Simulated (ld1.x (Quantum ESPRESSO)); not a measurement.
Pb: pseudopotential generation

System: lead (Pb, Z = 82), core [Xe] 4f14, reference valence 5d10 6s2 6p2, valence charge 14.
Method: ultrasoft potential, PBE, scalar-relativistic, made with ld1.x (Quantum ESPRESSO) 7.5.

## The input
```
 &input
   title='Pb', zed=82., rel=1, dft='PBE', iswitch=3,
   config='[Xe] 4f14 5d10 6s2 6p2',
   nld=3, rlderiv=2.40, eminld=-4.0, emaxld=5.0, deld=0.02
 /
 &inputp
   pseudotype=3, tm=.true., lloc=-1, rcloc=2.15,
   nlcc=.false.,
   which_augfun='PSQ', rmatch_augfun=1.00,
   file_pseudopw='Pb.UPF', file_wfcaegen='ae.wfc', file_wfcncgen='nc.wfc', file_beta='beta', file_chi='chi', file_wfcusgen='us.wfc'
 /
6
6S  1  0   2.00   0.00  1.40  1.80  0.0
6S  1  0   0.00  -0.10  1.40  1.80  0.0
6P  2  1   2.00   0.00  1.65  2.20  0.0
6P  2  1   0.00   1.80  1.65  2.20  0.0
5D  3  2  10.00   0.00  1.40  1.85  0.0
5D  3  2   0.00  -1.15  1.40  1.85  0.0
 &test
   configts(1)='5d10 6s2 6p2'
 /
```

Run as:
```bash
ld1.x < Pb.in > Pb.out
```

## Log
```
     Program LD1 v.7.5
     --------------------------- All-electron run ----------------------------

     Pb
     scalar relativistic calculation

     atomic number is 82.00
     dft =PBE   lsd =0 sic =0 latt =0  beta=0.20 tr2=1.0E-14
     Exchange-correlation= PBE
                           (   1   4   3   4   0   0   0)
     mesh =1281 r(mesh) =  98.81810 a.u. xmin = -7.00 dx = 0.01250
     1 Ry =  13.60569312 eV, c = 137.03599908

     n l     nl                  e(Ry)          e(Ha)          e(eV)
     1 0     1S 1( 2.00)     -6478.0679     -3239.0339    -88138.6038
     2 0     2S 1( 2.00)     -1158.6573      -579.3286    -15764.3356
     2 1     2P 1( 6.00)      -993.6451      -496.8225    -13519.2297
     3 0     3S 1( 2.00)      -278.1385      -139.0693     -3784.2672
     3 1     3P 1( 6.00)      -230.8358      -115.4179     -3140.6813
     4 0     4S 1( 2.00)       -62.9731       -31.4865      -856.7923
     4 1     4P 1( 6.00)       -47.4752       -23.7376      -645.9325
     3 2     3D 1(10.00)      -182.6494       -91.3247     -2485.0723
     5 0     5S 1( 2.00)       -10.5956        -5.2978      -144.1611
     5 1     5P 1( 6.00)        -6.3087        -3.1544       -85.8346
     4 2     4D 1(10.00)       -29.5533       -14.7766      -402.0927
     4 3     4F 1(14.00)        -9.7674        -4.8837      -132.8923
     5 2     5D 1(10.00)        -1.5565        -0.7782       -21.1771
     6 0     6S 1( 2.00)        -0.8849        -0.4425       -12.0398
     6 1     6P 1( 2.00)        -0.2571        -0.1285        -3.4974

     final scf error:  3.7E-15 reached in  31 iterations

     Etot =  -41763.824751 Ry,  -20881.912375 Ha, -568225.783204 eV

     Ekin =   47222.243069 Ry,   23611.121535 Ha,  642491.347777 eV
     Encl = -104292.783425 Ry,  -52146.391713 Ha,-1418975.606225 eV
     Eh   =   16079.498780 Ry,    8039.749390 Ha,  218772.725967 eV
     Exc  =    -772.783175 Ry,    -386.391587 Ha,  -10514.250723 eV

     normalization and overlap integrals

     s(1S/1S) =  1.000000  <r> =   0.0160  <r2> =    0.0004  r(max) =   0.0099
     s(2S/2S) =  1.000000  <r> =   0.0676  <r2> =    0.0054  r(max) =   0.0575
     s(2P/2P) =  1.000000  <r> =   0.0614  <r2> =    0.0046  r(max) =   0.0476
     s(3S/3S) =  1.000000  <r> =   0.1745  <r2> =    0.0348  r(max) =   0.1601
     s(3P/3P) =  1.000000  <r> =   0.1765  <r2> =    0.0361  r(max) =   0.1622
     s(4S/4S) =  1.000000  <r> =   0.3842  <r2> =    0.1665  r(max) =   0.3609
     s(4P/4P) =  1.000000  <r> =   0.4100  <r2> =    0.1909  r(max) =   0.3842
     s(3D/3D) =  1.000000  <r> =   0.1599  <r2> =    0.0299  r(max) =   0.1311
     s(5S/5S) =  1.000000  <r> =   0.8534  <r2> =    0.8160  r(max) =   0.7932
     s(5P/5P) =  1.000000  <r> =   0.9771  <r2> =    1.0769  r(max) =   0.8766
     s(4D/4D) =  1.000000  <r> =   0.4310  <r2> =    0.2143  r(max) =   0.3890
     s(4F/4F) =  1.000000  <r> =   0.4539  <r2> =    0.2467  r(max) =   0.3520
     s(5D/5D) =  1.000000  <r> =   1.3050  <r2> =    1.9863  r(max) =   1.0707
     s(6S/6S) =  1.000000  <r> =   2.3105  <r2> =    6.0709  r(max) =   1.9509
     s(6P/6P) =  1.000000  <r> =   3.3779  <r2> =   13.3649  r(max) =   2.6665

     ------------------------ End of All-electron run ------------------------

     --------------------- Generating US pseudopotential ---------------------

      Generating local potential from pseudized AE potential:
      Matching radius rcloc =   2.1500

      Local pseudo, rcloc= 2.156 Estimated cut-off energy=     5.40 Ry
      Wfc-us  6S rcutus= 1.810  Estimated cut-off energy=    13.03 Ry
      Wfc-us  6S rcutus= 1.810  Estimated cut-off energy=    13.96 Ry
      Wfc-us  6P rcutus= 2.211  Estimated cut-off energy=    14.70 Ry
      Wfc-us  6P rcutus= 2.211  Estimated cut-off energy=    17.85 Ry
      Wfc-us  5D rcutus= 1.856  Estimated cut-off energy=    34.64 Ry
      Wfc-us  5D rcutus= 1.856  Estimated cut-off energy=    37.86 Ry

     Q pseudized with Bessel functions
     Expected ecutrho=     478.3039 due to l1=  1   l2=  1

       Warning: n=1, l=0 expected 0 nodes, found 1
       Setting wfc to zero for this iteration
       (This warning will only be printed once per wavefunction)

       Zero norm: self consistency problem; state:  2 (l=  0, j=0.0)

 %%%%%%%%%%%%%%%%%%%%%%%%%%%%%%%%%%%%%%%%%%%%%%%%%%%%%%%%%%%%%%%%%%%%%%%%%%%%%%
     Error in routine chargeps (1):
     negative rho
 %%%%%%%%%%%%%%%%%%%%%%%%%%%%%%%%%%%%%%%%%%%%%%%%%%%%%%%%%%%%%%%%%%%%%%%%%%%%%%

     stopping ...
```

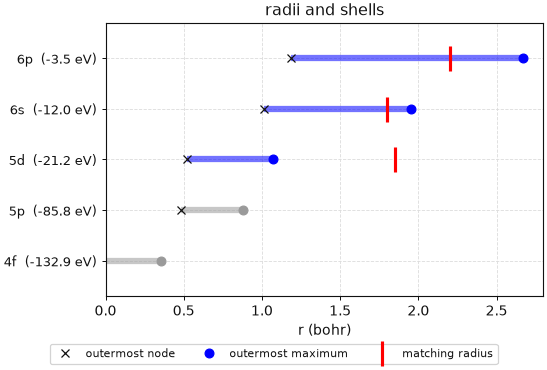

*Outer shells of the all-electron reference atom: each bar runs from the outermost node (or the nucleus) to the outermost maximum of u(r); the tick is the radius chosen for the pseudo-wave. Shells without a tick have no pseudo-wave of their own. Levels, nodes and maxima are from ld1.x, scalar-relativistic.*

- Radii against the shells: 5d: 1.85 bohr, outside the maximum; 6s: 1.80 bohr, between node and maximum; 6p: 2.20 bohr, between node and maximum.

## What the run reported

```tsv
quantity	value
outcome	ended with an error
hardware	1 CPU thread, shared host
```

## What went wrong

The generator stopped with the message “chargeps: negative rho”. In words: the spherical valence density built from the smooth waves and the augmentation charge turned negative at some radius.

The calculation behind this lasted 0.15 s of wall time on one thread (processor not recorded).
